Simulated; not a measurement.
# Simulated STM of Ir(310), part 2 of 3

Wanted: filled- and empty-state images of Ir(310).

Plane-wave DFT, PBE, built-in PAW (the session's first sound run).

So far, work function, upper face (eV): step 2 (relaxing the slab) 5.14.

## Step 3: Images and spectra

This step: plane-wave DFT, PBE, built-in PAW; Tersoff-Hamann images.

In the Tersoff-Hamann model the current follows the density of the states between the Fermi level and the bias, at the tip's place. That density is a faint tail, so the mesh is dense, empty bands are added and converged tightly, and narrow windows give the spectrum.

input.yaml reads:

```yaml
crystal:
  lattice:
    - [3.84, 0.0, 0.0]
    - [0.0, 6.07157311, 0.0]
    - [0.0, 0.0, 25.5002023505]
  atoms:
    - { symbol: Ir, position: [0.5, 0.9, 0.3333306882] }
    - { symbol: Ir, position: [0.0, 0.2, 0.3571405899] }
    - { symbol: Ir, position: [0.5, 0.5, 0.3809504916] }
    - { symbol: Ir, position: [0.0, 0.8, 0.4047603933] }
    - { symbol: Ir, position: [0.5, 0.1, 0.428570295] }
    - { symbol: Ir, position: [0.0, 0.402203779, 0.4509075616] }
    - { symbol: Ir, position: [0.5, 0.6972750135, 0.4765140169] }
    - { symbol: Ir, position: [0.0, -0.0021332506, 0.5004430112] }
    - { symbol: Ir, position: [0.5, 0.2969399045, 0.5237358535] }
    - { symbol: Ir, position: [0.0, 0.5909394169, 0.5488324566] }
    - { symbol: Ir, position: [0.5, 0.891631393, 0.57190136] }
    - { symbol: Ir, position: [0.0, 0.1986791596, 0.5982183391] }
    - { symbol: Ir, position: [0.5, 0.497148916, 0.6201913646] }
    - { symbol: Ir, position: [0.0, 0.8005872514, 0.6409416172] }
    - { symbol: Ir, position: [0.5, 0.0940033275, 0.662558411] }
kpoints:
  mp_grid: { grid: [16, 10, 1] }
hamiltonian:
  xc: pbe
scf:
  occupations: { method: fermi_dirac, width: 0.05 }
  convergence: { dr2_threshold: 1.0e-09 }
  n_extra_bands: 30
efield:
  axis: 3
  dipole_correction: true
  ramp_position: 0.97
  ramp_width: 0.06
output:
  band_densities:
    - { e_range: [-0.05, 0] }
    - { e_range: [-0.4, 0] }
    - { e_range: [-1.2, 0] }
    - { e_range: [0, 0.05] }
    - { e_range: [0, 0.4] }
    - { e_range: [0, 1.2] }
    - { e_range: [-2.0, -1.8] }
    - { e_range: [-1.8, -1.6] }
    - { e_range: [-1.6, -1.4] }
    - { e_range: [-1.4, -1.2] }
    - { e_range: [-1.2, -1.0] }
    - { e_range: [-1.0, -0.8] }
    - { e_range: [-0.8, -0.6] }
    - { e_range: [-0.6, -0.4] }
    - { e_range: [-0.4, -0.2] }
    - { e_range: [-0.2, 0.0] }
    - { e_range: [0.0, 0.2] }
    - { e_range: [0.2, 0.4] }
    - { e_range: [0.4, 0.6] }
    - { e_range: [0.6, 0.8] }
    - { e_range: [0.8, 1.0] }
    - { e_range: [1.0, 1.2] }
    - { e_range: [1.2, 1.4] }
    - { e_range: [1.4, 1.6] }
    - { e_range: [1.6, 1.8] }
    - { e_range: [1.8, 2.0] }
  band_residual_tolerance: 0.0001
  dos: { projected: true, e_range: [-5, 4] }
  write_potential: true
  write_density: true
  volumetric_format: npy
```

On the command line:

```bash
> dft run input.yaml --threads 4 --pin off --max-ram 12288MiB --backend cpu --events-out ev --progress --plain --runs-dir out
```

Numbers of over 12 decimals in the logs are rounded to 6 here.

The log of the run:

```text
[...]
Crystal: 15 atoms, lattice volume = 594.533 Å³
Basis set: ecut = 420 eV, 11601 PW (Γ)
Bands: 158, of which v1, the nominal top of the filled ones, is band 128 counted from 1 (127 counted from 0)
Symmetry: 2 space group operations
[...]
k-points: 54 of 160 (time reversal used)
[...]
SCF iter   1: F=—  HF=-179020.728417 eV  |F-HF|=—  |Δ(HF+E_count)|=         —  Δρ=9.02e-3  dr2=3.79e0  ethr=1.77e-3  p=-0.008 e·Å  D=-2.53e-3 V/Å  ΔV_dip=0.06 eV  dr2_dipole=1.71e-1  V_vac-E_F(+/−)=4.84/4.77 eV  ⟨swp⟩=7.3  Hψ=34121  notcnv=0  defer=429
[...]
SCF iter  11: F=-179020.641478 eV  HF=-179020.641478 eV  |F-HF|=5.24e-10  |Δ(HF+E_count)|=   4.60e-9  Δρ=2.55e-7  dr2=6.59e-10  ethr=1.00e-12  p=-0.007 e·Å  D=-2.12e-3 V/Å  ΔV_dip=0.05 eV  dr2_dipole=6.36e-12  V_vac-E_F(+/−)=5.16/5.10 eV  ⟨swp⟩=21.3  Hψ=35567  notcnv=0
SCF 1 converged in 11 iterations: F = -179020.641478 eV  dr2 = 6.59e-10
[...]
NSCF: frozen V_eff on 17 k-points
efield: sawtooth ramp at fractional position 0.9700 (kept from the solve that this one continues, or follows in the run), width 0.0600; the density the first Hamiltonian is built on has a dipole p = -0.007 e·Å; the dipole correction subtracts the counter field D = -2.12e-3 V/Å, which shifts the + side's vacuum level by +0.05 eV against the − side's; the planar-averaged density in the ramp window peaks in size at 3.5e-6 e/Å³
[...]
SCF converged after 11 iterations
Free energy (F): -179020.641478 eV
[...]
Internal energy: -179020.497795 eV  (E = F + TS)
E sigma→0 (E₀):  -179020.569637 eV
Entropy (-TS):   -0.143683 eV (-9.579 meV/atom)
Fermi energy:    5.858028 eV
Dipole field:    D = -0.002123 V/Å  (p = -0.006974 e·Å, saw-weighted, corrected)
Work function:   Φ+ = 5.1576 eV   Φ− = 5.1034 eV
[...]
--- Band table (eV; the first three rows and the last of 54) ---
  k-point 0: bands = [... 124 lower, 5.6163, 5.6473, 5.7896, 5.9682, 6.0195, 6.0932, 6.2305, 6.2530, ... 26 higher]
  k-point 1: bands = [... 124 lower, 5.7026, 5.7419, 5.8512, 5.9897, 6.0501, 6.0765, 6.1674, 6.3477, ... 26 higher]
  k-point 2: bands = [... 124 lower, 5.7107, 5.8444, 5.8595, 5.9472, 6.0893, 6.2006, 6.2027, 6.2655, ... 26 higher]
  k-point 53: bands = [... 124 lower, 5.4812, 5.6531, 5.6666, 5.7278, 5.8749, 6.1481, 6.2785, 6.4745, ... 26 higher]
--- Band densities, each state counted as filled ---
  window                                       electrons  max residual (eV)  cut levels
  e_range: [-0.05, 0]                           0.925000             3.4e-6           0
  e_range: [-0.4, 0]                            7.300000             3.4e-6           0
  e_range: [-1.2, 0]                           22.825000             3.4e-6           0
  e_range: [0, 0.05]                            0.650000             7.2e-6           0
  e_range: [0, 0.4]                             7.262500             3.7e-5           0
  e_range: [0, 1.2]                            23.500000             3.7e-5           0
  e_range: [-2, -1.8]                           3.325000             1.4e-6           0
  e_range: [-1.8, -1.6]                         3.687500             1.4e-6           0
  e_range: [-1.6, -1.4]                         4.412500             1.3e-6           0
  e_range: [-1.4, -1.2]                         4.237500             1.3e-6           0
  e_range: [-1.2, -1]                           3.850000             1.3e-6           0
  e_range: [-1, -0.8]                           3.562500             1.3e-6           0
  e_range: [-0.8, -0.6]                         4.025000             1.6e-6           0
  e_range: [-0.6, -0.4]                         4.087500             1.7e-6           0
  e_range: [-0.4, -0.2]                         3.412500             1.7e-6           0
  e_range: [-0.2, 0]                            3.887500             3.4e-6           0
  e_range: [0, 0.2]                             3.225000             3.6e-5           0
  e_range: [0.2, 0.4]                           4.037500             3.7e-5           0
  e_range: [0.4, 0.6]                           4.287500             3.5e-5           0
  e_range: [0.6, 0.8]                           4.487500             2.3e-5           0
  e_range: [0.8, 1]                             4.075000             2.4e-5           0
  e_range: [1, 1.2]                             3.387500             2.7e-5           0
  e_range: [1.2, 1.4]                           2.025000             2.5e-5           0
  e_range: [1.4, 1.6]                           1.512500             2.7e-5           0
  e_range: [1.6, 1.8]                           1.012500             2.4e-5           0
  e_range: [1.8, 2]                             1.062500             2.3e-5           0
```

The job ended after 7.7 min (4 threads of Arm Neoverse V1, shared host; peak memory 5.6 GiB).

This step gave:

| Quantity | Value |
| --- | --- |
| energy at zero smearing | -179020.5696 eV |
| work function, upper face | 5.158 eV |
| work function, lower face | 5.103 eV |
| dipole along the normal | -0.006974 e·Å |
| decay constant at -0.05 V | 1.224 Å⁻¹ |
| decay constant at -0.4 V | 1.254 Å⁻¹ |
| decay constant at -1.2 V | 1.287 Å⁻¹ |
| decay constant at +0.05 V | 1.236 Å⁻¹ |
| decay constant at +0.4 V | 1.214 Å⁻¹ |
| decay constant at +1.2 V | 1.162 Å⁻¹ |
| step between the vacuum levels | 0.05413 eV |

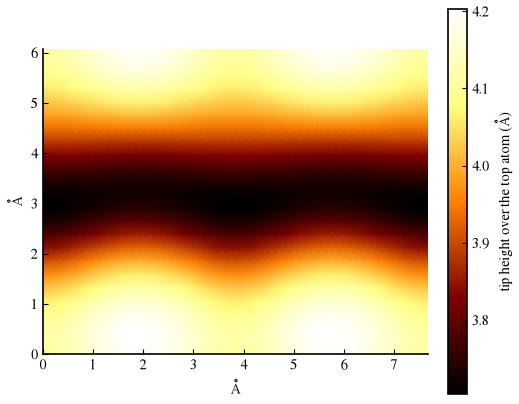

Tip height over the top atom over a1 and a2. Constant current at the density 8.719e-07 e/Å^3, sample bias +0.05 V. The cell is repeated, with its origin at the lower left corner.

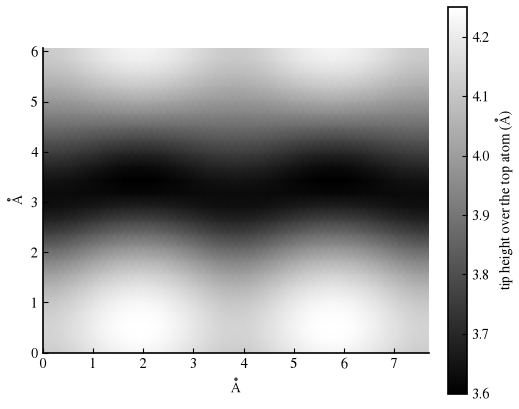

Tip height over the top atom over a1 and a2. Constant current at the density 8.340e-06 e/Å^3, sample bias +0.4 V. The cell is repeated, with its origin at the lower left corner.

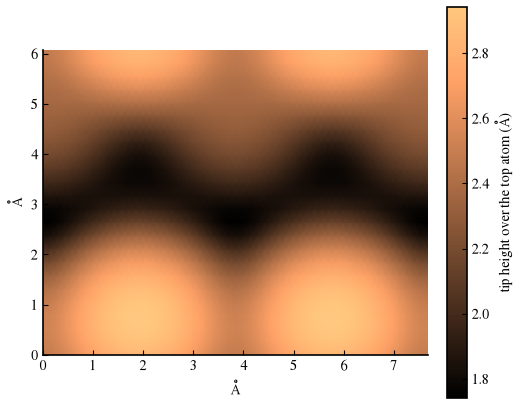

Tip height over the top atom over a1 and a2. Constant current at the density 1.015e-03 e/Å^3, sample bias +1.2 V. The cell is repeated, with its origin at the lower left corner.

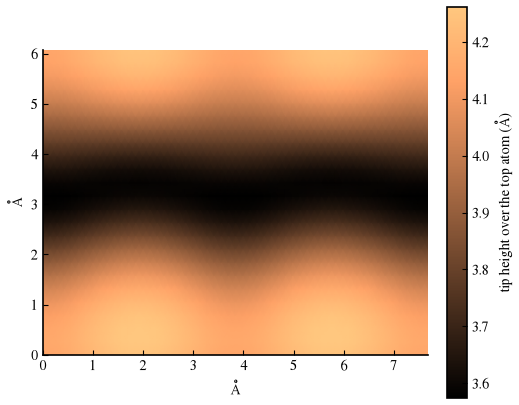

Tip height over the top atom over a1 and a2. Constant current at the density 1.537e-06 e/Å^3, sample bias -0.05 V. The cell is repeated, with its origin at the lower left corner.

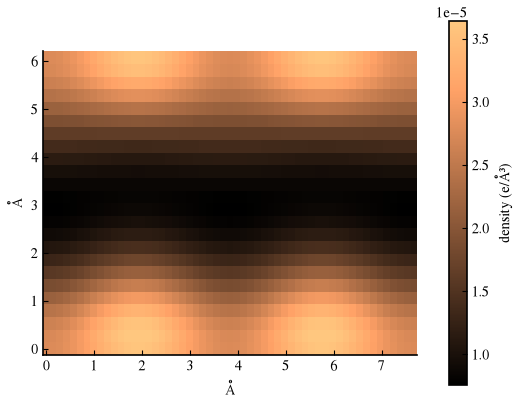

Density over a1 and a2. Constant height 4 Å over the top atom, sample bias -1.2 V. The cell is repeated, with its origin at the lower left corner.

The local density of states 4 A over the top atom by energy, zero at the Fermi level; values in e/(Å³ eV):

```
energy (eV)  mean over the cell  over Ir (atom 15)
      -1.90              2.5e-6             3.6e-6
      -1.70              4.0e-6             5.9e-6
      -1.50              5.3e-6             7.3e-6
      -1.30              6.0e-6             9.4e-6
      -1.10              9.0e-6             1.5e-5
      -0.90              1.1e-5             1.7e-5
      -0.70              1.6e-5             3.0e-5
      -0.50              1.5e-5             2.7e-5
      -0.30              2.0e-5             4.0e-5
      -0.10              2.4e-5             4.9e-5
      -0.03              3.1e-5             6.2e-5
       0.03              1.7e-5             3.0e-5
       0.10              1.9e-5             3.6e-5
       0.30              2.3e-5             4.5e-5
       0.50              3.0e-5             6.3e-5
       0.70              3.3e-5             6.8e-5
       0.90              2.3e-5             5.0e-5
       1.10              3.4e-5             7.2e-5
       1.30              2.9e-5             6.1e-5
       1.50              3.1e-5             6.1e-5
       1.70              3.2e-5             6.1e-5
       1.90              7.3e-5             1.3e-4
```

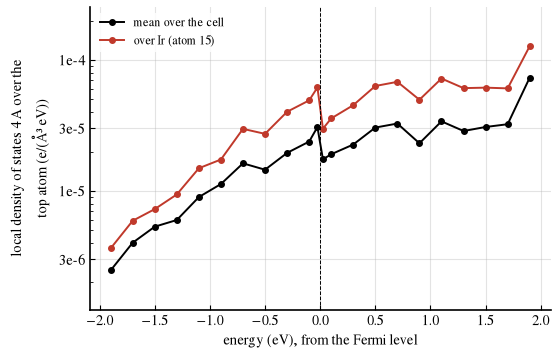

Local density of states 4 A over the top atom, plotted against energy.

States from -1.2 to 0 eV. Planar mean of the window's density against height over the top atom:

```
height over the top atom (Å)  planar mean of the window's density (e/Å³)
                        1.50                                      0.0104
                        1.75                                     0.00567
                        2.00                                     0.00303
                        2.25                                     0.00162
                        2.50                                      8.6e-4
                        2.75                                      4.6e-4
                        3.00                                      2.4e-4
                        3.25                                      1.3e-4
                        3.50                                      6.8e-5
                        3.75                                      3.6e-5
                        4.00                                      1.9e-5
                        4.25                                      9.9e-6
                        4.50                                      5.2e-6
                        4.75                                      2.7e-6
                        5.00                                      1.4e-6
                        5.25                                      7.4e-7
                        5.50                                      3.9e-7
                        5.75                                      2.0e-7
                        6.00                                      1.1e-7
                        6.25                                      5.6e-8
                        6.50                                      3.0e-8
                        6.75                                      1.6e-8
                        7.00                                      8.3e-9
```

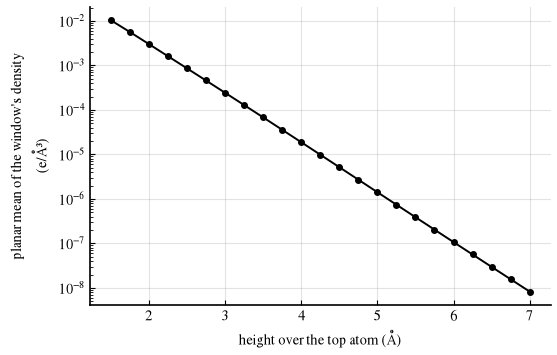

Planar mean of the window's density against height over the top atom.

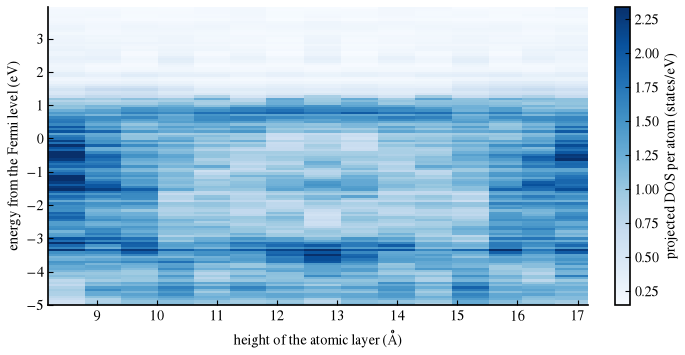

Projected DOS per atom over height of the atomic layer and energy from the Fermi level. Layers: Ir Ir Ir Ir Ir Ir Ir Ir Ir Ir Ir Ir Ir Ir Ir from below.

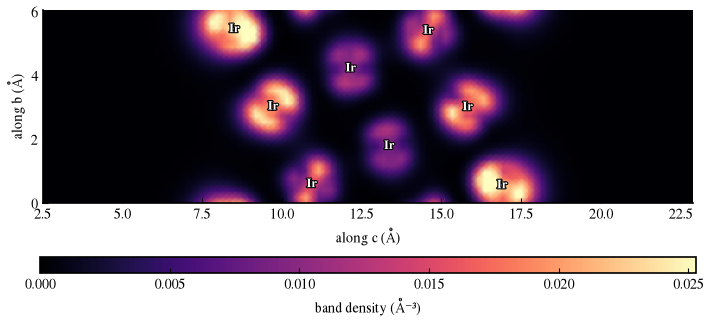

Band density in the cb plane at fractional x = 0.500, with atoms of Ir within 0.2 Å of it. The far vacuum is left out of the map.

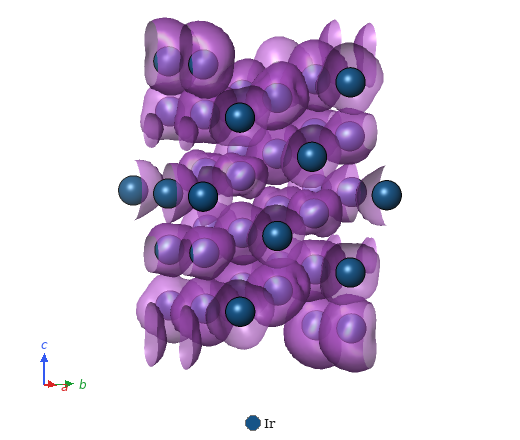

Surface of band density = 0.0045 Å⁻³, which holds about 70 % of the integral of its size. 2×1×1 cells are drawn.

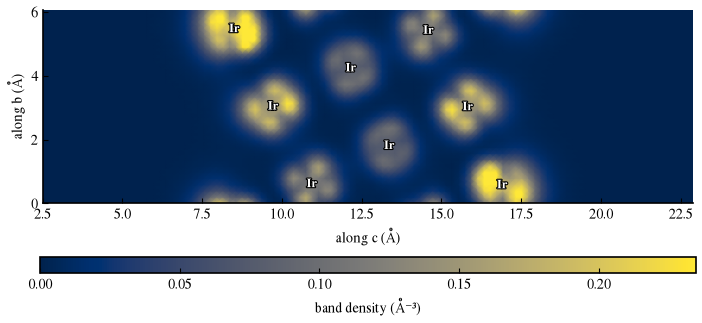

Band density in the cb plane at fractional x = 0.500, with atoms of Ir within 0.2 Å of it. The far vacuum is left out of the map.

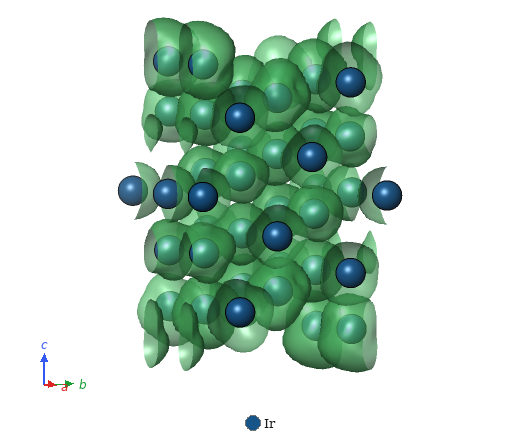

Surface of band density = 0.035 Å⁻³, which holds about 70 % of the integral of its size. 2×1×1 cells are drawn.

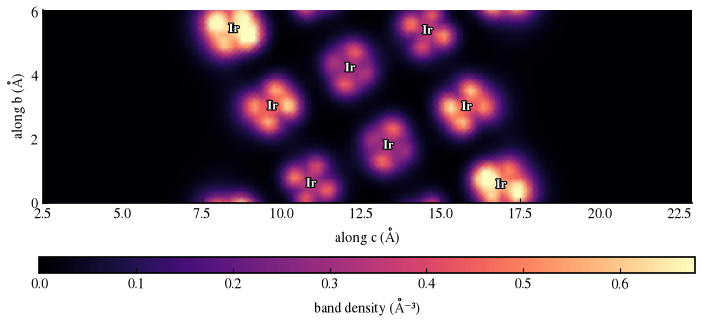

Band density in the cb plane at fractional x = 0.500, with atoms of Ir within 0.2 Å of it. The far vacuum is left out of the map.

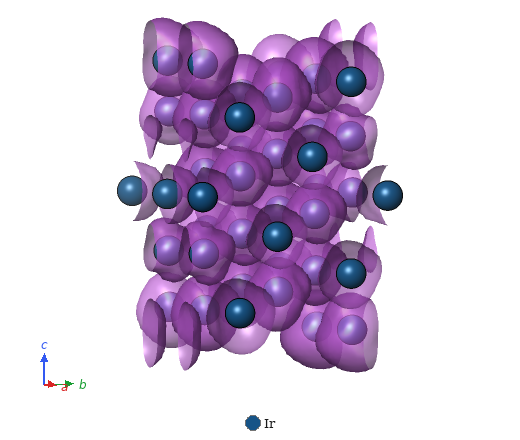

Surface of band density = 0.1 Å⁻³, which holds about 70 % of the integral of its size. 2×1×1 cells are drawn.

By hand: a state at energy E under a flat barrier decays with κ = 0.512 √(barrier in eV) Å⁻¹. For the window at +0.05 V the mean barrier is 5.16 − (+0.03) = 5.13 eV, so κ = 1.16 Å⁻¹ for states at the zone centre; the fit gives 1.24 Å⁻¹. It is larger, as for states with momentum along the surface, which decay faster.

Over the biases and setpoints the corrugation runs from 0.50 to 1.4 Å.

## Step 4: Another functional: hamiltonian.xc = "r2scan"

This step: plane-wave DFT, r2SCAN, built-in PAW; Tersoff-Hamann images, but for the change named below.

The geometry is kept and the functional is r2SCAN; other changes against the main runs: but for the change named below files and cutoff 420 → 500.

input.yaml, the sections that differ from step 3:

```yaml
hamiltonian:
  xc: r2scan
output:
  band_densities: [{ e_range: [-0.4, 0] }, { e_range: [0, 0.4] }]
  write_potential: true
  write_density: true
  volumetric_format: npy
# crystal, kpoints, scf, efield: as in step 3
```

The log of the run:

```text
[...]
Crystal: 15 atoms, lattice volume = 594.533 Å³
Basis set: ecut = 500 eV, 14981 PW (Γ), exchange–correlation on 120×180×768 points (64 copies of the dense FFT grid, shifted against one another)
Bands: 158, of which v1, the nominal top of the filled ones, is band 128 counted from 1 (127 counted from 0)
Symmetry: 2 space group operations
[...]
k-points: 54 of 160 (time reversal used)
[...]
SCF iter   1: F=—  HF=-179220.610550 eV  |F-HF|=—  |Δ(HF+E_count)|=         —  Δρ=1.05e-2  dr2=3.06e0  dr2_τ=5.03e-1  ethr=1.77e-3  p=-0.008 e·Å  D=-2.54e-3 V/Å  ΔV_dip=0.06 eV  dr2_dipole=1.62e-1  V_vac-E_F(+/−)=5.16/5.09 eV  ⟨swp⟩=7.5  Hψ=34317  notcnv=0  defer=453
[...]
SCF iter  17: F=-179220.941696 eV  HF=-179220.941696 eV  |F-HF|=3.20e-10  |Δ(HF+E_count)|=  2.91e-11  Δρ=7.09e-8  dr2=1.55e-10  dr2_τ=4.93e-12  ethr=1.00e-12  p=-0.008 e·Å  D=-2.58e-3 V/Å  ΔV_dip=0.07 eV  dr2_dipole=2.48e-12  V_vac-E_F(+/−)=5.20/5.14 eV  ⟨swp⟩=6.4  Hψ=14705  notcnv=0
SCF 1 converged in 17 iterations: F = -179220.941696 eV  dr2 = 1.55e-10
[...]
SCF converged after 17 iterations
an eigenvalue changed by more than its tolerance at an iteration that met the thresholds in force, so the SCF went on 2 times, its first undamped step at iteration 13: the last check found none over its tolerance
Free energy (F): -179220.941696 eV
[...]
Internal energy: -179220.805275 eV  (E = F + TS)
E sigma→0 (E₀):  -179220.873486 eV
Entropy (-TS):   -0.136421 eV (-9.095 meV/atom)
Fermi energy:    5.737814 eV
Dipole field:    D = -0.002580 V/Å  (p = -0.008477 e·Å, saw-weighted, corrected)
Work function:   Φ+ = 5.2016 eV   Φ− = 5.1358 eV
[...]
--- Band table (eV; the first three rows and the last of 54) ---
  k-point 0: bands = [... 124 lower, 5.4725, 5.5131, 5.6379, 5.8299, 5.9305, 6.0120, 6.1087, 6.1275, ... 26 higher]
  k-point 1: bands = [... 124 lower, 5.5446, 5.5975, 5.7537, 5.8538, 5.9146, 5.9476, 6.0854, 6.2784, ... 26 higher]
  k-point 2: bands = [... 124 lower, 5.5594, 5.7214, 5.7509, 5.8007, 6.0068, 6.0927, 6.1242, 6.1317, ... 26 higher]
  k-point 53: bands = [... 124 lower, 5.3474, 5.5238, 5.5409, 5.6116, 5.7672, 6.0687, 6.1924, 6.3850, ... 26 higher]
--- Band densities, each state counted as filled ---
  window                                       electrons  max residual (eV)  cut levels
  e_range: [-0.4, 0]                            7.075000             3.6e-6           0
  e_range: [0, 0.4]                             6.812500             1.2e-5           0
```

Run time: 13 min. Hardware: 4 threads; peak memory 7.8 GiB.

This step gave:

```
energy at zero smearing        : -179220.8735 eV
work function, upper face      : 5.202 eV
work function, lower face      : 5.136 eV
dipole along the normal        : -0.008477 e·Å
decay constant at -0.4 V       : 1.291 Å⁻¹
decay constant at +0.4 V       : 1.244 Å⁻¹
step between the vacuum levels : 0.06580 eV
```

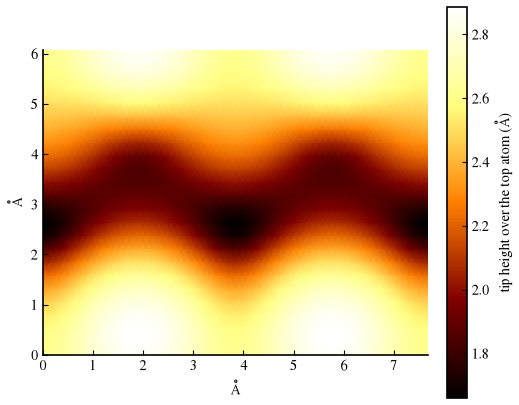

Tip height over the top atom over a1 and a2. Constant current at the density 3.031e-04 e/Å^3, sample bias -0.4 V. The cell is repeated, with its origin at the lower left corner.

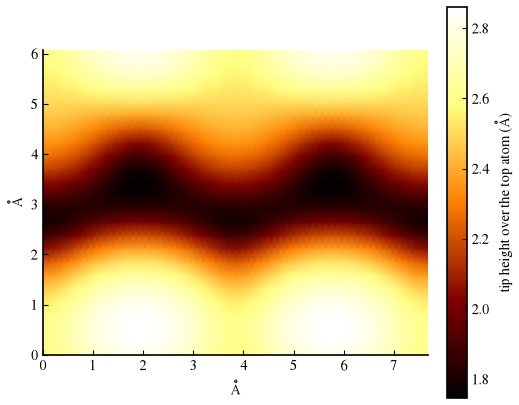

Tip height over the top atom over a1 and a2. Constant current at the density 2.612e-04 e/Å^3, sample bias +0.4 V. The cell is repeated, with its origin at the lower left corner.

The work function comes to 5.20 eV, +0.04 eV from the first level.

[end of part 2 of 3]

[Logs are printed without paths, hosts, clocks, repeated set-up lines and the standing remarks that a program may print on its own settings, such as how far it seeks lower states.]

[Hosts, paths, dates, database ids (printed as entryN), source tags and the programs' standing remarks are cut or masked in the printed files.]
